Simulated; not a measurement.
Molecular dynamics of C2H7NOSi

The run: molecular dynamics of C2H7NOSi. Method and program: RKS PBE0-D4/STO-3G.

One setting was made poor on purpose. It belongs to a series of runs on one base structure; here: dynamics from the start. Figures and captions count atoms from 1; the log counts them from 0 in places.

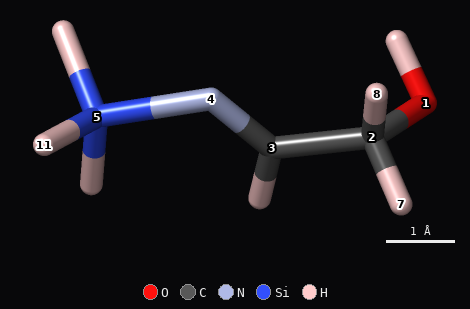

Figure 1. The starting structure (stick view, seen at a tilt; atoms are numbered from 1 in the order of the input). Bond lengths as drawn: C–C 1.55 Å, C–H 1.11 Å, C–N 1.30 Å, C–O 1.46 Å, H–O 1.02 Å, H–Si 1.44 to 1.45 Å and N–Si 1.81 Å.

**Input**
```yaml
crystal:
  periodic: [false, false, false]
  atoms:
    - { symbol: O, position_ang: [-0.55312, 2.381918, 1.18688] }
    - { symbol: C, position_ang: [0.580767, 1.509513, 0.895672] }
    - { symbol: C, position_ang: [0.212958, 0.393489, -0.110384] }
    - { symbol: "N", position_ang: [0.22038, -0.84913, 0.261737] }
    - { symbol: Si, position_ang: [-0.268563, -2.048152, -1.00545] }
    - { symbol: H, position_ang: [-1.20485, 1.724112, 1.617173] }
    - { symbol: H, position_ang: [1.359033, 2.162437, 0.454631] }
    - { symbol: H, position_ang: [0.998713, 1.03179, 1.807005] }
    - { symbol: H, position_ang: [-0.085956, 0.775381, -1.111648] }
    - { symbol: H, position_ang: [-0.614145, -1.405465, -2.256077] }
    - { symbol: H, position_ang: [0.838613, -2.952626, -1.206002] }
    - { symbol: H, position_ang: [-1.406831, -2.778167, -0.499536] }
basis:
  gaussian: { orbitals: STO-3G }
hamiltonian:
  xc: pbe0
  dispersion: d4
md:
  timestep: 2.5
  n_steps: 40
  ensemble: nvt_nose_hoover
  temperature: 300.0
  initial_velocities: maxwell_boltzmann
  seed: 500799
```

Run on 1 thread of Intel Xeon @ 2.90GHz (Ice Lake), 64 GiB of memory available, shared host.

Launched with:
```bash
dft run input.yaml --threads 1 --pin off --max-ram 2048MiB --backend cpu --events-out ev --progress --plain --runs-dir out
```

**The program's output**
```
Engine: dft, x86_64-unknown-linux-gnu
Functional definition: PBE0
  parameter a = 0.25
  parameter kappa = 0.804
  parameter beta = 0.06672455060314922
  exchange = (1 - a)*pbe_x(kappa = kappa, mu = beta*pi^2/3) + a*exact_x
  correlation = pbe_c(beta = beta)
527 factors; integrals over basis functions are off by at most 9.7e-6 eV
mean field evaluation 1: about -13424.5788 eV, gradient 3.0e1 eV
mean field evaluation 2: about -13420.9643 eV, gradient 4.9e1 eV
mean field evaluation 4: about -13427.3699 eV, gradient 1.6e0 eV
mean field evaluation 8: about -13427.3308 eV, gradient 5.6e-2 eV
mean field -13427.33084380 eV, -493.4453071380 hartree, gradient 1.1e-5 eV, S^2 0.000000; 0 other end points of the search recorded, 0 dependent functions left out
the calculation of the forces begins
reference -13427.33086225 eV, -493.4453078159 hartree; 24, 24 occupied and 12, 12 virtual orbitals, 527 factors
md step     0: t =     0.00 fs  T =   300.0 K  F+E_penalty+E_count = -13427.51618321 eV  E_kin = 0.387780 eV  conserved = -13427.12840321 eV  (24 SCF iters)
these checks for a lower state are left out or cut short: starts, cluster_reference, orbital_swaps, neighbouring_geometries, increment
527 factors; integrals over basis functions are off by at most 9.8e-6 eV
mean field evaluation 16: about -13426.9287 eV, gradient 3.8e0 eV
mean field -13426.94582124 eV, -493.4311578199 hartree, gradient 1.2e-5 eV, S^2 0.000000; 0 other end points of the search recorded, 0 dependent functions left out
[... from here on the field's lines of each further geometry are left out, up to the last ...]
md step     1: t =     2.50 fs  T =   190.3 K  F+E_penalty+E_count = -13427.13100134 eV  E_kin = 0.246012 eV  conserved = -13426.88500377 eV  (26 SCF iters, 5 dispersion substeps)
md step     2: t =     5.00 fs  T =   147.9 K  F+E_penalty+E_count = -13426.90883097 eV  E_kin = 0.191217 eV  conserved = -13426.71772954 eV  (27 SCF iters, 5 dispersion substeps)
md step     3: t =     7.50 fs  T =   235.4 K  F+E_penalty+E_count = -13427.16451458 eV  E_kin = 0.304230 eV  conserved = -13426.86066541 eV  (28 SCF iters, 5 dispersion substeps)
md step     4: t =    10.00 fs  T =   424.5 K  F+E_penalty+E_count = -13426.40710421 eV  E_kin = 0.548752 eV  conserved = -13425.85926905 eV  (27 SCF iters, 5 dispersion substeps)
md step     5: t =    12.50 fs  T =  1142.6 K  F+E_penalty+E_count = -13424.95099822 eV  E_kin = 1.476927 eV  conserved = -13423.47523301 eV  (35 SCF iters, 5 dispersion substeps)
md step     6: t =    15.00 fs  T =   117.1 K  F+E_penalty+E_count = -13423.59851380 eV  E_kin = 0.151376 eV  conserved = -13423.44679309 eV  (30 SCF iters, 11 dispersion substeps)
md step     7: t =    17.50 fs  T =  1417.5 K  F+E_penalty+E_count = -13425.33170439 eV  E_kin = 1.832298 eV  conserved = -13423.49607742 eV  (30 SCF iters, 11 dispersion substeps)
md step     8: t =    20.00 fs  T =   693.7 K  F+E_penalty+E_count = -13424.16448708 eV  E_kin = 0.896733 eV  conserved = -13423.25632241 eV  (32 SCF iters, 11 dispersion substeps)
md step     9: t =    22.50 fs  T =  7825.5 K  F+E_penalty+E_count = -13421.57648951 eV  E_kin = 10.115286 eV  conserved = -13411.36417290 eV  (47 SCF iters, 11 dispersion substeps)
md step    10: t =    25.00 fs  T =  5319.6 K  F+E_penalty+E_count = -13419.10301895 eV  E_kin = 6.876118 eV  conserved = -13411.81365828 eV  (43 SCF iters, 25 dispersion substeps)
md step    11: t =    27.50 fs  T =  4623.9 K  F+E_penalty+E_count = -13418.72134011 eV  E_kin = 5.976865 eV  conserved = -13411.94845385 eV  (46 SCF iters, 25 dispersion substeps)
md step    12: t =    30.00 fs  T =  4218.8 K  F+E_penalty+E_count = -13418.72677397 eV  E_kin = 5.453192 eV  conserved = -13412.04640113 eV  (36 SCF iters, 25 dispersion substeps)
md step    13: t =    32.50 fs  T =  3765.6 K  F+E_penalty+E_count = -13418.53669396 eV  E_kin = 4.867392 eV  conserved = -13412.00141867 eV  (42 SCF iters, 25 dispersion substeps)
md step    14: t =    35.00 fs  T =  3414.9 K  F+E_penalty+E_count = -13418.53158809 eV  E_kin = 4.414133 eV  conserved = -13412.03891377 eV  (87 SCF iters, 25 dispersion substeps)
md step    15: t =    37.50 fs  T =  3106.2 K  F+E_penalty+E_count = -13418.41564975 eV  E_kin = 4.015134 eV  conserved = -13411.96208155 eV  (42 SCF iters, 25 dispersion substeps)
md step    16: t =    40.00 fs  T =  2951.2 K  F+E_penalty+E_count = -13418.55767366 eV  E_kin = 3.814731 eV  conserved = -13411.99700030 eV  (51 SCF iters, 25 dispersion substeps)
md step    17: t =    42.50 fs  T =  2727.0 K  F+E_penalty+E_count = -13418.50635367 eV  E_kin = 3.524939 eV  conserved = -13411.97475632 eV  (42 SCF iters, 25 dispersion substeps)
md step    18: t =    45.00 fs  T =  2525.0 K  F+E_penalty+E_count = -13418.48648227 eV  E_kin = 3.263854 eV  conserved = -13411.99679058 eV  (44 SCF iters, 25 dispersion substeps)
md step    19: t =    47.50 fs  T =  2340.8 K  F+E_penalty+E_count = -13418.47661388 eV  E_kin = 3.025670 eV  conserved = -13412.03667791 eV  (47 SCF iters, 25 dispersion substeps)
md step    20: t =    50.00 fs  T =  2191.9 K  F+E_penalty+E_count = -13418.43138282 eV  E_kin = 2.833277 eV  conserved = -13412.01659363 eV  (48 SCF iters, 25 dispersion substeps)
md step    21: t =    52.50 fs  T =  2081.0 K  F+E_penalty+E_count = -13418.47167389 eV  E_kin = 2.689884 eV  conserved = -13412.04621305 eV  (48 SCF iters, 25 dispersion substeps)
md step    22: t =    55.00 fs  T =  1954.8 K  F+E_penalty+E_count = -13418.39886516 eV  E_kin = 2.526745 eV  conserved = -13411.99148792 eV  (57 SCF iters, 25 dispersion substeps)
md step    23: t =    57.50 fs  T =  1873.8 K  F+E_penalty+E_count = -13418.44339794 eV  E_kin = 2.422102 eV  conserved = -13412.00178000 eV  (52 SCF iters, 25 dispersion substeps)
md step    24: t =    60.00 fs  T =  1766.8 K  F+E_penalty+E_count = -13418.43640963 eV  E_kin = 2.283829 eV  conserved = -13411.99879956 eV  (42 SCF iters, 25 dispersion substeps)
md step    25: t =    62.50 fs  T =  1661.3 K  F+E_penalty+E_count = -13418.43605781 eV  E_kin = 2.147447 eV  conserved = -13412.00608351 eV  (43 SCF iters, 25 dispersion substeps)
md step    26: t =    65.00 fs  T =  1566.9 K  F+E_penalty+E_count = -13418.47472109 eV  E_kin = 2.025397 eV  conserved = -13412.04356230 eV  (44 SCF iters, 25 dispersion substeps)
md step    27: t =    67.50 fs  T =  1477.4 K  F+E_penalty+E_count = -13418.46125320 eV  E_kin = 1.909703 eV  conserved = -13412.02806185 eV  (40 SCF iters, 25 dispersion substeps)
md step    28: t =    70.00 fs  T =  1396.9 K  F+E_penalty+E_count = -13418.49016375 eV  E_kin = 1.805588 eV  conserved = -13412.04895385 eV  (39 SCF iters, 25 dispersion substeps)
md step    29: t =    72.50 fs  T =  1290.3 K  F+E_penalty+E_count = -13418.41618639 eV  E_kin = 1.667817 eV  conserved = -13412.00748547 eV  (41 SCF iters, 25 dispersion substeps)
md step    30: t =    75.00 fs  T =  1204.3 K  F+E_penalty+E_count = -13418.40864699 eV  E_kin = 1.556729 eV  conserved = -13412.01344376 eV  (39 SCF iters, 25 dispersion substeps)
md step    31: t =    77.50 fs  T =  1145.1 K  F+E_penalty+E_count = -13418.42542905 eV  E_kin = 1.480136 eV  conserved = -13412.01542984 eV  (44 SCF iters, 25 dispersion substeps)
md step    32: t =    80.00 fs  T =  1087.9 K  F+E_penalty+E_count = -13418.44178813 eV  E_kin = 1.406248 eV  conserved = -13412.01954421 eV  (51 SCF iters, 25 dispersion substeps)
md step    33: t =    82.50 fs  T =  1025.4 K  F+E_penalty+E_count = -13418.47309199 eV  E_kin = 1.325434 eV  conserved = -13412.05099986 eV  (47 SCF iters, 27 dispersion substeps)
md step    34: t =    85.00 fs  T =   955.0 K  F+E_penalty+E_count = -13418.43496129 eV  E_kin = 1.234377 eV  conserved = -13412.02929889 eV  (49 SCF iters, 27 dispersion substeps)
md step    35: t =    87.50 fs  T =   923.6 K  F+E_penalty+E_count = -13418.48208732 eV  E_kin = 1.193818 eV  conserved = -13412.04722345 eV  (49 SCF iters, 27 dispersion substeps)
md step    36: t =    90.00 fs  T =   890.7 K  F+E_penalty+E_count = -13418.48321614 eV  E_kin = 1.151330 eV  conserved = -13412.02446083 eV  (43 SCF iters, 27 dispersion substeps)
md step    37: t =    92.50 fs  T =   828.1 K  F+E_penalty+E_count = -13418.46247452 eV  E_kin = 1.070351 eV  conserved = -13412.02275460 eV  (44 SCF iters, 27 dispersion substeps)
md step    38: t =    95.00 fs  T =   765.2 K  F+E_penalty+E_count = -13418.44143816 eV  E_kin = 0.989063 eV  conserved = -13412.02653630 eV  (37 SCF iters, 27 dispersion substeps)
md step    39: t =    97.50 fs  T =   706.5 K  F+E_penalty+E_count = -13418.40830977 eV  E_kin = 0.913227 eV  conserved = -13412.01804637 eV  (37 SCF iters, 27 dispersion substeps)
the calculation of the forces begins
reference -13418.31892341 eV, -493.1141251721 hartree; 24, 24 occupied and 12, 12 virtual orbitals, 518 factors
518 factors; integrals over basis functions are off by at most 3.3e-5 eV
mean field evaluation 480: about -13414.0165 eV, gradient 3.1e1 eV
mean field -13418.31890187 eV, -493.1141243804 hartree, gradient 7.4e-6 eV, S^2 0.000000; 3 other end points of the search recorded, 0 dependent functions left out
the calculation of the forces begins
reference -13418.31892341 eV, -493.1141251721 hartree; 24, 24 occupied and 12, 12 virtual orbitals, 518 factors
md step    40: t =   100.00 fs  T =   701.6 K  F+E_penalty+E_count = -13418.48945340 eV  E_kin = 0.906892 eV  conserved = -13412.05749269 eV  (112 SCF iters, 27 dispersion substeps)
```

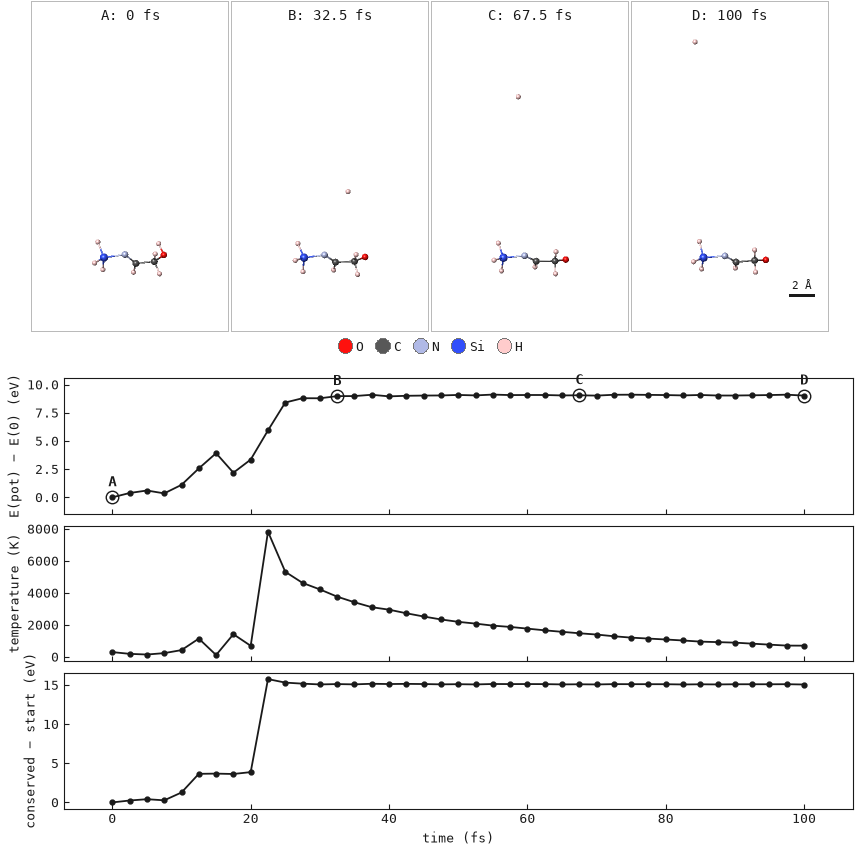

Figure 2. Frames of the molecular dynamics (ball-and-stick, seen at a tilt) above the curves, on which the letters mark them. The trajectory kept here has 41 frames over 100 fs. The temperature starts at 300 K, ranges from 117 to 7826 K and averages 1309 K over the second half. The potential energy ends 9.027 eV above its first value. The conserved quantity stays within 16 eV. After an unweighted best fit of the last frame on the first, the root-mean-square displacement is 4.53 Å, and H6 has moved furthest (14.44 Å).

```
Total energy: -13418.48947495 eV, -493.1203928254 hartree
Atom 0 at     0.028411     2.802502     0.628442 Å, force     0.265615    -0.528519     0.305576 eV/Å
Atom 1 at     0.674128     1.577854     0.850652 Å, force     0.146178     0.066213    -0.407948 eV/Å
Atom 2 at     0.178359     0.475799    -0.217982 Å, force     0.089521    -0.083483     1.090438 eV/Å
Atom 3 at     0.231598    -0.743078     0.185252 Å, force     0.065305    -0.138818    -0.649868 eV/Å
Atom 4 at    -0.257729    -2.067502    -0.963601 Å, force    -1.485317     0.903437    -0.015223 eV/Å
Atom 5 at   -11.319722    -7.312485    11.815624 Å, force     0.003143     0.002571    -0.003126 eV/Å
Atom 6 at     1.780236     1.615880     0.604267 Å, force    -0.347747     0.233956     0.143465 eV/Å
Atom 7 at     0.582259     1.103866     1.870652 Å, force    -0.090757     0.333866    -0.417900 eV/Å
Atom 8 at    -0.177165     0.924298    -1.168259 Å, force     0.105546    -0.172910    -0.215257 eV/Å
Atom 9 at    -0.407451    -1.568039    -2.318396 Å, force     0.305027    -0.051651     0.061805 eV/Å
Atom 10 at     0.637427    -3.161593    -0.877773 Å, force     0.567614    -0.459321     0.076356 eV/Å
Atom 11 at    -1.599026    -2.449640    -0.541658 Å, force     0.375873    -0.105342     0.031683 eV/Å
Dipole moment:     0.421350    -0.181571    -0.714752 e Å
```

**Trajectory as extended XYZ (Å, eV, eV/Å), 8 of the 41 frames kept, from step=0 to step=40**
```
12
Properties=species:S:1:pos:R:3:forces:R:3 step=0 time_fs=0.0 energy=-13427.51618 temperature=300.0
O    -0.5531    2.3819    1.1869   -0.0006   0.0017   0.0003
C     0.5808    1.5095    0.8957   -0.0003  -0.0023  -0.0011
C     0.2130    0.3935   -0.1104   -0.0190   0.0076   0.0108
N     0.2204   -0.8491    0.2617    0.0183  -0.0062  -0.0045
Si   -0.2686   -2.0482   -1.0054   -0.0147   0.0010   0.0053
H    -1.2048    1.7241    1.6172    0.0006  -0.0004  -0.0001
H     1.3590    2.1624    0.4546   -0.0001  -0.0003   0.0000
H     0.9987    1.0318    1.8070    0.0005   0.0002  -0.0003
H    -0.0860    0.7754   -1.1116    0.0102  -0.0007  -0.0074
H    -0.6141   -1.4055   -2.2561    0.0032  -0.0002  -0.0019
H     0.8386   -2.9526   -1.2060    0.0009   0.0027   0.0001
H    -1.4068   -2.7782   -0.4995    0.0009  -0.0031  -0.0012
12
Properties=species:S:1:pos:R:3:forces:R:3 step=6 time_fs=15.0 energy=-13423.59851 temperature=117.1
O    -0.5254    2.4109    1.1587   -3.3834  -3.9910   4.3402
C     0.5667    1.4820    0.8800    1.2196   0.7301   0.2022
C     0.1556    0.3911   -0.1025   -0.3782   0.4448  -2.5833
N     0.2286   -0.8391    0.2782    0.1971  -0.9987  -0.1942
Si   -0.2510   -2.0410   -1.0082    1.0946  -0.8032  -0.1670
H    -1.4137    1.4098    2.1437    3.2522   3.9913  -3.8865
H     1.4074    2.1042    0.4778   -0.5262   0.0130  -0.5020
H     1.0719    1.0045    1.7555   -0.7731  -0.0154   0.0789
H    -0.1892    0.7328   -1.1858    0.6770  -0.3249   2.2483
H    -0.4765   -1.3733   -2.2785    0.0465  -0.0743   0.0904
H     0.7608   -3.1534   -1.1809   -0.9255   1.3287   0.3021
H    -1.4686   -2.6105   -0.5375   -0.5006  -0.3006   0.0708
12
Properties=species:S:1:pos:R:3:forces:R:3 step=11 time_fs=27.5 energy=-13418.72134 temperature=4623.9
O    -0.4394    2.4929    1.1048   -0.0732  -0.8415   0.0902
C     0.5677    1.4988    0.8653   -0.4869   1.1778  -0.1223
C     0.1490    0.3692   -0.1131    0.9043  -1.4837   3.2493
N     0.2490   -0.8756    0.2567   -0.0389   1.3747  -0.0053
Si   -0.2587   -2.0351   -1.0046    1.0842  -1.3400  -0.5055
H    -2.7441    0.3800    3.4001    0.1394   0.1239  -0.1503
H     1.3301    2.1042    0.2959    0.3922  -0.5045   0.4205
H     0.9673    1.0363    1.7887    0.4315   0.0808   0.0758
H    -0.2469    0.7778   -0.9841   -1.1850   0.8527  -2.9962
H    -0.2595   -1.3902   -2.3057   -0.2721  -0.1064   0.0900
H     0.8091   -3.0695   -1.0006   -0.8679   0.5970  -0.0649
H    -1.5295   -2.6209   -0.6438   -0.0277   0.0692  -0.0813
12
Properties=species:S:1:pos:R:3:forces:R:3 step=17 time_fs=42.5 energy=-13418.50635 temperature=2727.0
O    -0.3009    2.6375    0.9685    0.4304  -0.7217  -0.1666
C     0.6145    1.5631    0.8664   -0.5626   0.1840  -0.8005
C     0.1066    0.3731   -0.0874   -0.5917   0.5734  -1.8539
N     0.2659   -0.8578    0.2512   -0.3040   0.0372  -0.0579
Si   -0.2507   -2.0642   -1.0171   -1.7466   1.0570   0.0534
H    -5.2665   -1.8771    5.8767    0.0157   0.0122  -0.0160
H     1.5345    1.8610    0.2755   -0.1281   0.0825   0.6217
H     0.8817    1.0837    1.8322    0.3115   0.0229   0.0416
H    -0.2935    0.7228   -1.1369    0.6455  -0.2067   1.9624
H    -0.2769   -1.4499   -2.3338    0.1247  -0.0340   0.1588
H     0.6477   -3.1175   -0.9641    1.1263  -1.2828   0.0030
H    -1.6110   -2.5521   -0.7318    0.6787   0.2760   0.0539
12
Properties=species:S:1:pos:R:3:forces:R:3 step=23 time_fs=57.5 energy=-13418.44340 temperature=1873.8
O    -0.1802    2.7025    0.8476   -0.3964   0.4290  -0.1106
C     0.6401    1.5807    0.8456    0.0606  -0.5423   1.2441
C     0.0989    0.4228   -0.0773   -0.6755  -0.0213  -1.9574
N     0.2480   -0.8208    0.2327    0.3434  -0.1011  -0.3416
Si   -0.2491   -2.0876   -1.0202    0.7617   0.4076   0.7540
H    -7.2749   -3.6786    7.8476    0.0079   0.0063  -0.0079
H     1.6516    1.8444    0.4823    0.4203   0.1459  -0.8041
H     0.8686    1.1663    1.8637   -0.3746  -0.2016  -0.0945
H    -0.4061    0.8296   -1.0497    0.8910  -0.5043   1.4770
H    -0.2138   -1.4832   -2.3227   -0.1084   0.0458  -0.2860
H     0.6330   -3.2636   -0.9952   -0.3057   0.6636   0.1749
H    -1.5675   -2.4374   -0.6198   -0.6243  -0.3278  -0.0479
12
Properties=species:S:1:pos:R:3:forces:R:3 step=29 time_fs=72.5 energy=-13418.41619 temperature=1290.3
O    -0.0940    2.7563    0.7392    0.5226  -0.8805   0.4647
C     0.6622    1.5761    0.8784    0.3516  -0.1947  -0.7791
C     0.1004    0.4331   -0.1198    1.2842  -0.8328   2.5317
N     0.2583   -0.8085    0.1755   -0.3555   0.9585   0.1896
Si   -0.2591   -2.0638   -0.9895    0.5368  -1.0182  -0.4004
H    -8.9490   -5.1817    9.4901    0.0051   0.0041  -0.0051
H     1.7074    1.6772    0.4366   -0.4666   0.2917   0.2367
H     0.8093    1.1024    1.8858   -0.4008   0.4063  -0.1083
H    -0.2981    0.9027   -0.9775   -1.0401   0.7245  -2.2089
H    -0.2365   -1.5905   -2.3618    0.0798   0.0292   0.1317
H     0.7304   -3.1304   -0.7800   -0.5285   0.3894  -0.2810
H    -1.5878   -2.5591   -0.7114    0.0114   0.1224   0.2284
12
Properties=species:S:1:pos:R:3:forces:R:3 step=34 time_fs=85.0 energy=-13418.43496 temperature=955.0
O    -0.0241    2.7649    0.6871   -0.3288   0.4836  -0.2629
C     0.6762    1.5647    0.8431   -0.8452   0.6614   0.4984
C     0.1261    0.4611   -0.1322   -0.4500   0.6974  -2.4703
N     0.2478   -0.7670    0.1624   -0.0095  -0.8869   0.6199
Si   -0.2625   -2.0627   -0.9774   -0.0387  -0.1157   0.0206
H   -10.1234   -6.2370   10.6422    0.0039   0.0032  -0.0040
H     1.7379    1.7286    0.5623    0.4612  -0.3053   0.0270
H     0.5791    1.1779    1.8826    0.5247  -0.3992   0.0026
H    -0.2918    0.8582   -1.1458    0.6385  -0.2098   1.6108
H    -0.1910   -1.5958   -2.3569   -0.3050  -0.0448   0.2514
H     0.7030   -3.1176   -0.8114    0.0215  -0.1092   0.0100
H    -1.5789   -2.5335   -0.5494    0.3274   0.2253  -0.3034
12
Properties=species:S:1:pos:R:3:forces:R:3 step=40 time_fs=100.0 energy=-13418.48945 temperature=701.6
O     0.0284    2.8025    0.6284    0.2656  -0.5285   0.3056
C     0.6741    1.5779    0.8507    0.1462   0.0662  -0.4079
C     0.1784    0.4758   -0.2180    0.0895  -0.0835   1.0904
N     0.2316   -0.7431    0.1853    0.0653  -0.1388  -0.6499
Si   -0.2577   -2.0675   -0.9636   -1.4853   0.9034  -0.0152
H   -11.3197   -7.3125   11.8156    0.0031   0.0026  -0.0031
H     1.7802    1.6159    0.6043   -0.3477   0.2340   0.1435
H     0.5823    1.1039    1.8707   -0.0908   0.3339  -0.4179
H    -0.1772    0.9243   -1.1683    0.1055  -0.1729  -0.2153
H    -0.4075   -1.5680   -2.3184    0.3050  -0.0517   0.0618
H     0.6374   -3.1616   -0.8778    0.5676  -0.4593   0.0764
H    -1.5990   -2.4496   -0.5417    0.3759  -0.1053   0.0317
```

**Key numbers**

```tsv
quantity	value
outcome	finished
mean temperature over the second half	1309 K
trajectory	40 steps, 100 fs
ensemble	nvt_nose_hoover
temperature in the input	300.0 K
time step	2.5 fs
potential energy (last step)	−13418.4895 eV
mean-field energy (last step)	−13418.3189 eV
largest force (length of the vector) (last step)	1.739 eV/Å
wall time	80 s
peak memory	0.12 GiB
```

A deliberately poor setting: time step. So short a trajectory is not equilibrated. The mean temperature stays far from the 300 K of the thermostat over the second half: the run isn't equilibrated.
